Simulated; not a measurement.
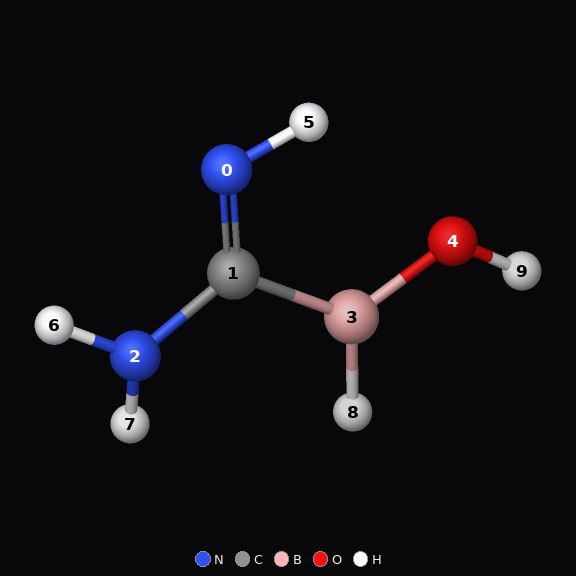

The picture shows the input geometry. Atoms are numbered from 0, in the order of the input.

Input file:

```yaml
crystal:
  periodic: [false, false, false]
  atoms:
    - {symbol: N, position_ang: [-1.544683, -0.061184, -0.719965]}
    - {symbol: C, position_ang: [-0.479226, -0.358007, -0.074912]}
    - {symbol: N, position_ang: [-0.356283, -1.588751, 0.510535]}
    - {symbol: B, position_ang: [0.735355, 0.631553, 0.136898]}
    - {symbol: O, position_ang: [0.595159, 1.880940, -0.347446]}
    - {symbol: H, position_ang: [-1.487450, 0.900728, -1.044426]}
    - {symbol: H, position_ang: [-1.043815, -2.285566, 0.272892]}
    - {symbol: H, position_ang: [0.553241, -1.913462, 0.781659]}
    - {symbol: H, position_ang: [1.751308, 0.299646, 0.691182]}
    - {symbol: H, position_ang: [1.359495, 2.442904, -0.203618]}
basis:
  gaussian: {orbitals: def2-SVP}
hamiltonian: {xc: {name: PBE}}
correlation: {method: rpa}
md: {timestep: 2 fs, n_steps: 30, ensemble: nve, temperature: 1000, initial_velocities: maxwell_boltzmann, seed: 394}
```

It was started with:

```sh
dft run in.yaml --threads 2 --pin off --events-out ev --progress --plain --max-ram 4352MiB
```

Result:

```
Error: forces are implemented only for Hartree–Fock and Kohn–Sham states of molecules, for MP2, coupled cluster and FCI on these and for active spaces without a correction or with SC-NEVPT2: ask for no forces
```

The program refused the input.

Cost: the run behind this (10 atoms in its input) lasted 0.05 s of wall time on 2 threads of Arm Neoverse V1. The host was shared, so the time is rough. The program was a development build.
